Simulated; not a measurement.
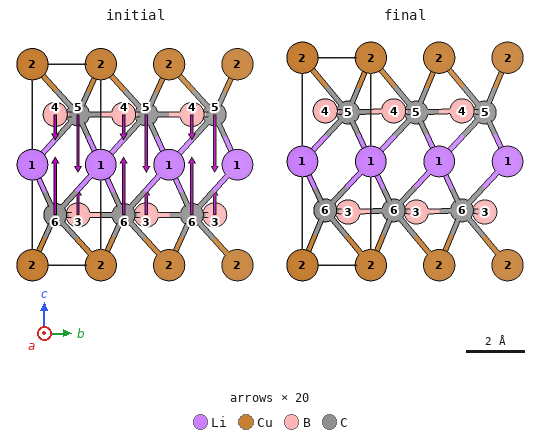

The structure of crystalline LiCuB$_{2}$C$_{2}$ (a generated structure, set up in P-3m1) (coarse preliminary run) before (left) and after (right) a relaxation, at one scale. The purple arrows give the displacements (the part carried along by the change of the cell is left out), 20 times their true length.

The picture is a ball-and-stick view of the cell of the calculation, repeated 1 × 3 × 1 with one cell outlined, seen along the a axis.

Method: DFT PBE, scalar-relativistic, plane waves, PAW. (plane-wave cutoff 420 eV; k-point mesh 9 × 9 × 4; occupations gaussian; smearing width 0.1 eV; no spin polarisation; cell and atoms relaxed; force threshold 0.05 eV/Å; at most 80 steps)

Q: What changed between the two?

A: The largest moves relative to the cell, 0.10 Å, are those of C5 and C6. C5 goes along −c. Largest moves by element: C 0.10 Å, B 0.05 Å. Cu and Li stay in place. Cell: a = b 2.753 → 2.754 Å (0.0 %), c 7.012 → 7.238 Å (+3.2 %). Volume +3.3 %. Near-neighbour distances that change, for instance: Cu2–C5 2.366 → 2.486 Å, Li1–C5 2.366 → 2.333 Å. Among the angles between lasting bonds that change: C5–Cu2–C5 71.1° → 67.3°, C5–Cu2–C6 108.9° → 112.7°. The space group stays P-3m1 (No. 164). Over 3 accepted moves (4 points after the start) the energy falls by 0.141 eV per cell of the calculation. Largest force component: 1.1 eV/Å at the start, 0.01 eV/Å at the end. Pressure: 5.88 GPa at the start and −0.05 GPa at the end. The SCF was repeated once at an unchanged geometry on a basis and grid sized afresh for the cell, which shifted the energy by 3.8 meV per cell of the calculation at most. The run took roughly 15 core-seconds on a shared host.
